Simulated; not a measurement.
C2H4AlBClF: molecular dynamics (part 1 of 3)

System: C2H4AlBClF.
Method: RKS BHLYP-D4/STO-3G.

One setting was made poor on purpose. It belongs to a series of runs on one base structure; here: dynamics from the start.

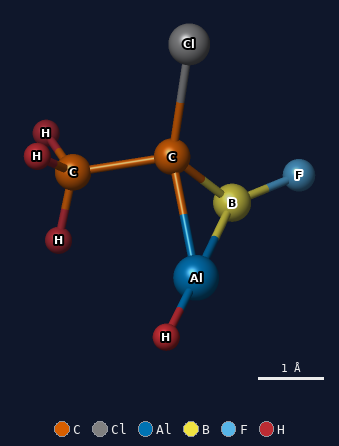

Figure 1. The structure as given in the input (ball-and-stick view, seen at a tilt). Sticks mark near contacts.

## Input file
```yaml
crystal:
  periodic: [false, false, false]
  atoms:
    - { symbol: C, position_ang: [-0.081935, -1.159896, 0.187175] }
    - { symbol: C, position_ang: [0.149567, 0.340773, 0.529302] }
    - { symbol: Cl, position_ang: [0.812972, 0.461349, 2.241585] }
    - { symbol: Al, position_ang: [0.485999, 0.839429, -1.327074] }
    - { symbol: B, position_ang: [-0.856341, 1.339606, -0.056128] }
    - { symbol: F, position_ang: [-1.482386, 2.351213, 0.478117] }
    - { symbol: H, position_ang: [0.825936, -1.74894, 0.341568] }
    - { symbol: H, position_ang: [-0.394593, -1.298396, -0.860653] }
    - { symbol: H, position_ang: [-0.875305, -1.599118, 0.800421] }
    - { symbol: H, position_ang: [1.499186, 0.422779, -2.331613] }
basis:
  gaussian: { orbitals: STO-3G }
hamiltonian:
  xc: { name: BHLYP }
  dispersion: d4
md:
  timestep: 2.5
  n_steps: 40
  ensemble: nve
  temperature: 300.0
  initial_velocities: maxwell_boltzmann
  seed: 688487
scf:
  lower_state_search: "off"
```

Hardware: 1 thread of Arm Neoverse V2, 24 GiB of memory available, shared host.

Launched with:
```bash
dft run input.yaml --threads 1 --pin off --max-ram 2048MiB --backend cpu --events-out ev --progress --plain --runs-dir out
```

## The program's output
```
Engine: dft, aarch64-unknown-linux-gnu
Functional definition: BHLYP
  parameter a = 0.5
  exchange = (1 - a)*b88_x + a*exact_x
  correlation = lyp_c
these checks for a lower state are left out or cut short: stability, starts, cluster_reference, orbital_swaps, neighbouring_geometries, increment
585 factors; integrals over basis functions are off by at most 1.9e-5 eV
mean field evaluation 1: about -24357.8249 eV, gradient 2.2e1 eV
mean field evaluation 2: about -24359.4975 eV, gradient 1.5e1 eV
mean field evaluation 4: about -24360.2730 eV, gradient 9.6e-1 eV
mean field evaluation 8: about -24360.2981 eV, gradient 3.0e-2 eV
mean field evaluation 16: about -24360.2981 eV, gradient 6.6e-6 eV
mean field -24360.29812105 eV, -895.2244439454 hartree, gradient 6.6e-6 eV, S^2 0.000000; 0 other end points of the search recorded, 0 dependent functions left out
the calculation of the forces begins
reference -24360.29825417 eV, -895.2244488375 hartree; 30, 30 occupied and 12, 12 virtual orbitals, 585 factors
md step     0: t =     0.00 fs  T =   300.0 K  F+E_penalty+E_count = -24360.63548020 eV  E_kin = 0.310224 eV  conserved = -24360.32525621 eV  (14 SCF iters)
these checks for a lower state are left out or cut short: stability, starts, cluster_reference, orbital_swaps, neighbouring_geometries, increment
585 factors; integrals over basis functions are off by at most 1.9e-5 eV
mean field -24360.12180494 eV, -895.2179644480 hartree, gradient 1.9e-6 eV, S^2 0.000000; 0 other end points of the search recorded, 0 dependent functions left out
[... from here on the field's lines of each further geometry are left out, up to the last ...]
md step     1: t =     2.50 fs  T =   232.6 K  F+E_penalty+E_count = -24360.46025760 eV  E_kin = 0.240492 eV  conserved = -24360.21976542 eV  (20 SCF iters, 7 dispersion substeps)
md step     2: t =     5.00 fs  T =   199.4 K  F+E_penalty+E_count = -24360.42345300 eV  E_kin = 0.206182 eV  conserved = -24360.21727100 eV  (19 SCF iters, 7 dispersion substeps)
md step     3: t =     7.50 fs  T =   177.9 K  F+E_penalty+E_count = -24360.44190098 eV  E_kin = 0.183929 eV  conserved = -24360.25797175 eV  (20 SCF iters, 7 dispersion substeps)
md step     4: t =    10.00 fs  T =    94.5 K  F+E_penalty+E_count = -24360.15612172 eV  E_kin = 0.097685 eV  conserved = -24360.05843690 eV  (19 SCF iters, 7 dispersion substeps)
md step     5: t =    12.50 fs  T =   139.2 K  F+E_penalty+E_count = -24360.14088158 eV  E_kin = 0.143995 eV  conserved = -24359.99688678 eV  (19 SCF iters, 7 dispersion substeps)
md step     6: t =    15.00 fs  T =   201.1 K  F+E_penalty+E_count = -24360.22724654 eV  E_kin = 0.207929 eV  conserved = -24360.01931749 eV  (20 SCF iters, 7 dispersion substeps)
md step     7: t =    17.50 fs  T =   129.9 K  F+E_penalty+E_count = -24359.79013762 eV  E_kin = 0.134327 eV  conserved = -24359.65581063 eV  (19 SCF iters, 7 dispersion substeps)
md step     8: t =    20.00 fs  T =   408.2 K  F+E_penalty+E_count = -24359.60276181 eV  E_kin = 0.422159 eV  conserved = -24359.18060292 eV  (19 SCF iters, 7 dispersion substeps)
md step     9: t =    22.50 fs  T =   380.0 K  F+E_penalty+E_count = -24359.56475563 eV  E_kin = 0.392967 eV  conserved = -24359.17178865 eV  (19 SCF iters, 9 dispersion substeps)
md step    10: t =    25.00 fs  T =   310.7 K  F+E_penalty+E_count = -24360.12072615 eV  E_kin = 0.321283 eV  conserved = -24359.79944355 eV  (18 SCF iters, 9 dispersion substeps)
md step    11: t =    27.50 fs  T =   297.7 K  F+E_penalty+E_count = -24360.49553569 eV  E_kin = 0.307804 eV  conserved = -24360.18773180 eV  (20 SCF iters, 9 dispersion substeps)
md step    12: t =    30.00 fs  T =   188.6 K  F+E_penalty+E_count = -24360.19484393 eV  E_kin = 0.195041 eV  conserved = -24359.99980317 eV  (19 SCF iters, 9 dispersion substeps)
md step    13: t =    32.50 fs  T =   316.7 K  F+E_penalty+E_count = -24360.46364067 eV  E_kin = 0.327510 eV  conserved = -24360.13613028 eV  (19 SCF iters, 9 dispersion substeps)
md step    14: t =    35.00 fs  T =   320.9 K  F+E_penalty+E_count = -24359.84062691 eV  E_kin = 0.331803 eV  conserved = -24359.50882419 eV  (19 SCF iters, 9 dispersion substeps)
md step    15: t =    37.50 fs  T =   635.9 K  F+E_penalty+E_count = -24359.10065901 eV  E_kin = 0.657585 eV  conserved = -24358.44307439 eV  (20 SCF iters, 9 dispersion substeps)
md step    16: t =    40.00 fs  T =   355.7 K  F+E_penalty+E_count = -24358.78131868 eV  E_kin = 0.367784 eV  conserved = -24358.41353480 eV  (21 SCF iters, 9 dispersion substeps)
md step    17: t =    42.50 fs  T =  1078.9 K  F+E_penalty+E_count = -24360.38393678 eV  E_kin = 1.115654 eV  conserved = -24359.26828255 eV  (19 SCF iters, 9 dispersion substeps)
md step    18: t =    45.00 fs  T =  5755.0 K  F+E_penalty+E_count = -24355.88060856 eV  E_kin = 5.951096 eV  conserved = -24349.92951208 eV  (19 SCF iters, 13 dispersion substeps)
md step    19: t =    47.50 fs  T = 29165.4 K  F+E_penalty+E_count = -24352.01483151 eV  E_kin = 30.159322 eV  conserved = -24321.85550957 eV  (50 SCF iters, 31 dispersion substeps)
md step    20: t =    50.00 fs  T = 26691.9 K  F+E_penalty+E_count = -24350.12683203 eV  E_kin = 27.601546 eV  conserved = -24322.52528602 eV  (22 SCF iters, 55 dispersion substeps)
md step    21: t =    52.50 fs  T = 26650.4 K  F+E_penalty+E_count = -24350.23798509 eV  E_kin = 27.558600 eV  conserved = -24322.67938474 eV  (23 SCF iters, 55 dispersion substeps)
md step    22: t =    55.00 fs  T = 26337.7 K  F+E_penalty+E_count = -24349.62706078 eV  E_kin = 27.235339 eV  conserved = -24322.39172160 eV  (27 SCF iters, 55 dispersion substeps)
md step    23: t =    57.50 fs  T = 26345.4 K  F+E_penalty+E_count = -24349.62369873 eV  E_kin = 27.243253 eV  conserved = -24322.38044577 eV  (29 SCF iters, 55 dispersion substeps)
md step    24: t =    60.00 fs  T = 25991.1 K  F+E_penalty+E_count = -24349.25330194 eV  E_kin = 26.876831 eV  conserved = -24322.37647085 eV  (22 SCF iters, 55 dispersion substeps)
md step    25: t =    62.50 fs  T = 26013.3 K  F+E_penalty+E_count = -24349.39031639 eV  E_kin = 26.899882 eV  conserved = -24322.49043394 eV  (22 SCF iters, 55 dispersion substeps)
md step    26: t =    65.00 fs  T = 25683.6 K  F+E_penalty+E_count = -24348.17125079 eV  E_kin = 26.558861 eV  conserved = -24321.61239009 eV  (21 SCF iters, 55 dispersion substeps)
md step    27: t =    67.50 fs  T = 26713.9 K  F+E_penalty+E_count = -24347.88581104 eV  E_kin = 27.624260 eV  conserved = -24320.26155059 eV  (30 SCF iters, 55 dispersion substeps)
md step    28: t =    70.00 fs  T = 25497.6 K  F+E_penalty+E_count = -24346.62473738 eV  E_kin = 26.366585 eV  conserved = -24320.25815269 eV  (33 SCF iters, 55 dispersion substeps)
md step    29: t =    72.50 fs  T = 25510.8 K  F+E_penalty+E_count = -24346.69385728 eV  E_kin = 26.380247 eV  conserved = -24320.31361073 eV  (34 SCF iters, 55 dispersion substeps)
md step    30: t =    75.00 fs  T = 26216.6 K  F+E_penalty+E_count = -24347.45913768 eV  E_kin = 27.110091 eV  conserved = -24320.34904692 eV  (33 SCF iters, 55 dispersion substeps)
md step    31: t =    77.50 fs  T = 26773.9 K  F+E_penalty+E_count = -24348.15062022 eV  E_kin = 27.686322 eV  conserved = -24320.46429849 eV  (30 SCF iters, 55 dispersion substeps)
md step    32: t =    80.00 fs  T = 26504.7 K  F+E_penalty+E_count = -24347.75440134 eV  E_kin = 27.407999 eV  conserved = -24320.34640276 eV  (29 SCF iters, 55 dispersion substeps)
md step    33: t =    82.50 fs  T = 26096.9 K  F+E_penalty+E_count = -24347.30927384 eV  E_kin = 26.986300 eV  conserved = -24320.32297427 eV  (22 SCF iters, 53 dispersion substeps)
md step    34: t =    85.00 fs  T = 25923.4 K  F+E_penalty+E_count = -24347.19510952 eV  E_kin = 26.806910 eV  conserved = -24320.38819924 eV  (23 SCF iters, 53 dispersion substeps)
md step    35: t =    87.50 fs  T = 25737.0 K  F+E_penalty+E_count = -24346.91659892 eV  E_kin = 26.614147 eV  conserved = -24320.30245173 eV  (24 SCF iters, 53 dispersion substeps)
md step    36: t =    90.00 fs  T = 25971.2 K  F+E_penalty+E_count = -24347.19005037 eV  E_kin = 26.856309 eV  conserved = -24320.33374152 eV  (29 SCF iters, 53 dispersion substeps)
md step    37: t =    92.50 fs  T = 26613.2 K  F+E_penalty+E_count = -24347.84003716 eV  E_kin = 27.520179 eV  conserved = -24320.31985803 eV  (24 SCF iters, 53 dispersion substeps)
md step    38: t =    95.00 fs  T = 26803.7 K  F+E_penalty+E_count = -24348.20201827 eV  E_kin = 27.717197 eV  conserved = -24320.48482162 eV  (23 SCF iters, 53 dispersion substeps)
the calculation of the forces begins
reference -24346.68163620 eV, -894.7240473566 hartree; 30, 30 occupied and 12, 12 virtual orbitals, 581 factors
md step    39: t =    97.50 fs  T = 25907.5 K  F+E_penalty+E_count = -24347.02096441 eV  E_kin = 26.790411 eV  conserved = -24320.23055300 eV  (23 SCF iters, 53 dispersion substeps)
these checks for a lower state are left out or cut short: stability, starts, cluster_reference, orbital_swaps, neighbouring_geometries, increment
582 factors; integrals over basis functions are off by at most 4.5e-5 eV
mean field -24346.81892454 eV, -894.7290926102 hartree, gradient 1.7e-6 eV, S^2 0.000000; 0 other end points of the search recorded, 0 dependent functions left out
the calculation of the forces begins
reference -24346.81910068 eV, -894.7290990834 hartree; 30, 30 occupied and 12, 12 virtual orbitals, 582 factors
md step    40: t =   100.00 fs  T = 25881.7 K  F+E_penalty+E_count = -24347.15512935 eV  E_kin = 26.763710 eV  conserved = -24320.39141962 eV  (23 SCF iters, 53 dispersion substeps)
```

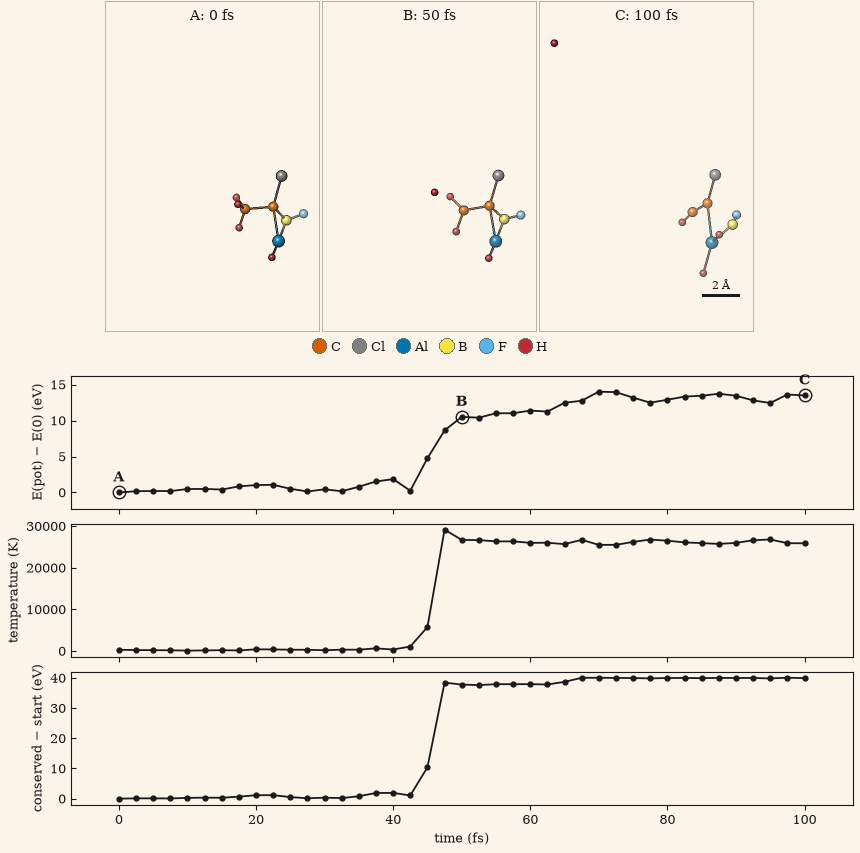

Figure 2. Frames of the molecular dynamics (ball-and-stick, seen at a tilt) above the curves, on which the letters mark them. The trajectory kept here has 41 frames over 100 fs. The temperature starts at 300 K, ranges from 94 to 29165 K and averages 26184 K over the second half. The potential energy ends 13.480 eV above its first value. The conserved quantity stays within 40 eV. After an unweighted best fit of the last frame on the first, the root-mean-square displacement is 11.48 Å, and H7 has moved furthest (34.18 Å).

```
Total energy: -24347.15530550 eV, -894.7414543825 hartree
Atom 0 at    -1.412442    -0.039265     0.288396 Å, force    -2.623604    -2.521829    -1.938675 eV/Å
Atom 1 at    -0.398484     0.414679     0.748398 Å, force     4.192970     2.612330     2.043904 eV/Å
Atom 2 at     0.767072     0.299380     2.233303 Å, force    -0.332986    -0.236004    -0.221729 eV/Å
Atom 3 at     0.221527     0.652174    -1.459650 Å, force     0.341435     1.641485    -3.175170 eV/Å
Atom 4 at    -0.656978     2.091963    -0.210898 Å, force     0.275963    -2.045314    -0.695010 eV/Å
Atom 5 at    -1.599159     2.616356     0.468790 Å, force     0.180949     1.308951    -0.168182 eV/Å
Atom 6 at    32.725024   -21.406738     4.400885 Å, force    -0.001877     0.001252    -0.000222 eV/Å
Atom 7 at     0.090401     0.352001    -3.195436 Å, force    -0.728911     0.416872     3.990744 eV/Å
Atom 8 at    -2.275390    -0.276192    -0.246093 Å, force    -1.476589    -0.817428    -0.317987 eV/Å
Atom 9 at     1.655835     0.516329    -1.150855 Å, force     0.172650    -0.360314     0.482328 eV/Å
Dipole moment:    -3.146329     1.822478    -0.735055 e Å
Checks for a lower state left out: stability, starts, cluster_reference, orbital_swaps, neighbouring_geometries, increment
```

## Trajectory as extended XYZ (Å, eV, eV/Å), 41 frames, from step=0 to step=40
```
10
Properties=species:S:1:pos:R:3:forces:R:3 step=0 time_fs=0.0 energy=-24360.63548 temperature=300.0
C    -0.0819   -1.1599    0.1872    0.0017  -0.0063  -0.0036
C     0.1496    0.3408    0.5293   -0.0024  -0.0027   0.0036
Cl    0.8130    0.4613    2.2416   -0.0005  -0.0011   0.0014
Al    0.4860    0.8394   -1.3271    0.0025   0.0019  -0.0058
B    -0.8563    1.3396   -0.0561   -0.0015   0.0042  -0.0036
F    -1.4824    2.3512    0.4781   -0.0002   0.0001   0.0005
H     0.8259   -1.7489    0.3416   -0.0007  -0.0019   0.0000
H    -0.3946   -1.2984   -0.8607    0.0006   0.0034   0.0061
H    -0.8753   -1.5991    0.8004    0.0029   0.0023  -0.0002
H     1.4992    0.4228   -2.3316   -0.0023   0.0001   0.0015
10
Properties=species:S:1:pos:R:3:forces:R:3 step=1 time_fs=2.5 energy=-24360.46026 temperature=232.6
C    -0.0772   -1.1393    0.1986   -3.3569   0.5146  -1.1703
C     0.1343    0.3544    0.5461    0.1229  -0.0456  -0.6672
Cl    0.8134    0.4550    2.2380    0.0654   0.0798   0.3312
Al    0.4897    0.8400   -1.3330   -0.9881   0.1723   1.0106
B    -0.8668    1.3261   -0.0587    0.1825   0.1229  -0.1666
F    -1.4728    2.3432    0.4758   -0.2755   0.3467   0.0661
H     0.8060   -1.6580    0.3605    2.2447  -1.6806   0.4605
H    -0.3825   -1.3085   -0.8925    0.3803   0.3357   1.4915
H    -0.8955   -1.5964    0.8233    0.9399   0.4172  -0.7423
H     1.4691    0.4366   -2.3214    0.6848  -0.2630  -0.6135
10
Properties=species:S:1:pos:R:3:forces:R:3 step=2 time_fs=5.0 energy=-24360.42345 temperature=199.4
C    -0.0893   -1.1162    0.2041    3.6381  -1.2744   0.6235
C     0.1196    0.3679    0.5595    0.3220  -0.1903  -1.0543
Cl    0.8140    0.4488    2.2350    0.0838   0.1808   0.5772
Al    0.4912    0.8409   -1.3367   -0.7648   0.0178   0.7993
B    -0.8762    1.3133   -0.0621    0.1846   0.3496  -0.2298
F    -1.4641    2.3362    0.4738   -0.4855   0.6143   0.0736
H     0.9203   -1.6676    0.4070   -2.5033   0.8319  -0.4647
H    -0.3477   -1.2985   -0.8351   -0.2153   0.0348  -0.6372
H    -0.8596   -1.5687    0.8018   -0.5679  -0.4617   0.4949
H     1.4800    0.4346   -2.3480    0.3082  -0.1029  -0.1826
```

The BHLYP-D4/STO-3G dynamics run behind this (10 atoms in its input) took 75 s of wall time on one thread of Arm Neoverse V2. The machine was shared with other jobs. The program was a development build.
